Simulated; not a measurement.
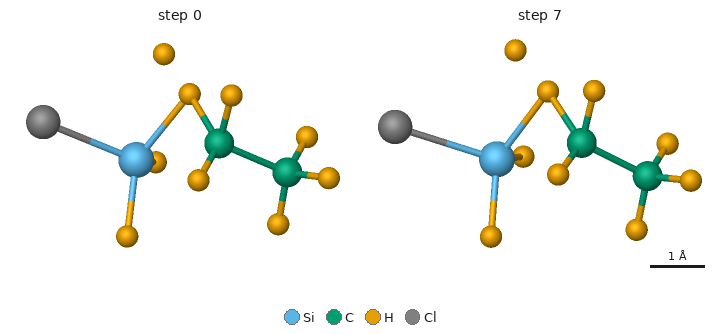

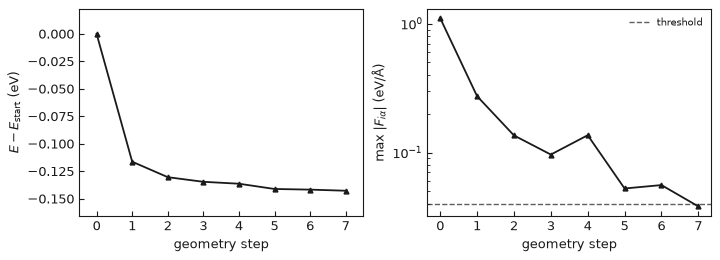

First and last geometry of a constrained relaxation of C2H9ClSi, with the history of the run. The picture is a ball-and-stick view, seen at a tilt.

The reaction that was planned forms Si1–H8, C2–H7 and breaks Si1–C2, H7–H8 (atoms numbered from 1 in input order).

Theory: RKS PBE0-D4/def2-SVP.

Input file:
```yaml
crystal:
  periodic: [false, false, false]
  atoms:
    - {symbol: Si, position_ang: [-0.821000, 0.962900, 0.712000]}
    - {symbol: C, position_ang: [0.234200, -0.797000, 0.134700]}
    - {symbol: C, position_ang: [0.479800, -0.709700, -1.362100]}
    - {symbol: H, position_ang: [-2.136300, 0.464100, 0.226600]}
    - {symbol: H, position_ang: [-0.616000, 2.153700, -0.081000]}
    - {symbol: Cl, position_ang: [-1.179800, 0.974600, 2.690000]}
    - {symbol: H, position_ang: [0.745900, 0.329900, 0.749500]}
    - {symbol: H, position_ang: [1.148400, 1.430700, 1.209700]}
    - {symbol: H, position_ang: [-0.584600, -1.484900, 0.340600]}
    - {symbol: H, position_ang: [1.099900, -1.272700, 0.616400]}
    - {symbol: H, position_ang: [-0.419000, -0.391100, -1.883700]}
    - {symbol: H, position_ang: [1.264700, 0.012100, -1.580400]}
    - {symbol: H, position_ang: [0.784000, -1.672600, -1.772300]}
basis:
  gaussian: {orbitals: def2-SVP}
hamiltonian: {xc: pbe0, dispersion: d4}
relax: {f_tol: 0.04, max_steps: 150, escape_saddle: false, constraints: [{distance: [0, 7]}, {distance: [1, 6]}, {distance: [0, 1]}, {distance: [6, 7]}]}
```

Launched with:
```bash
dft run in.yaml --threads 8 --pin off --events-out ev --progress --plain --max-ram 19148MiB
```

Q: Did the run converge, and what did it change?

A: It converged. H8 moves most after the best rigid fit: 0.26 Å. Largest moves by element: H 0.26 Å, Cl 0.25 Å, C 0.07 Å, Si 0.03 Å. Near-neighbour distances that change, for instance: Si1–Cl6 2.010 → 2.067 Å, Si1–H5 1.445 → 1.482 Å, Si1–H7 1.690 → 1.714 Å, Si1–H4 1.488 → 1.507 Å. Among the angles between lasting bonds that change: H7–C2–H10 82.3° → 73.1°, H7–C2–H9 135.2° → 126.7°, C3–C2–H7 109.4° → 116.3°. The energy falls by 0.143 eV in 7 geometry steps. Largest force component left free by the constraints: 1.1 eV/Å at the start, 0.038 eV/Å at the end.

```tsv
step	E − E(0), eV	largest force component, eV/Å
0	0.0000	1.1021
1	-0.1163	0.2736
2	-0.1304	0.1358
3	-0.1346	0.0964
4	-0.1363	0.1362
5	-0.1411	0.0526
6	-0.1417	0.0559
7	-0.1427	0.0382
```

The PBE0-D4/def2-SVP run behind this (13 atoms in its input) took 6 s of wall time on 8 threads of Intel Xeon 6975P-C. The host was shared, so the time is rough. The program was a development build.
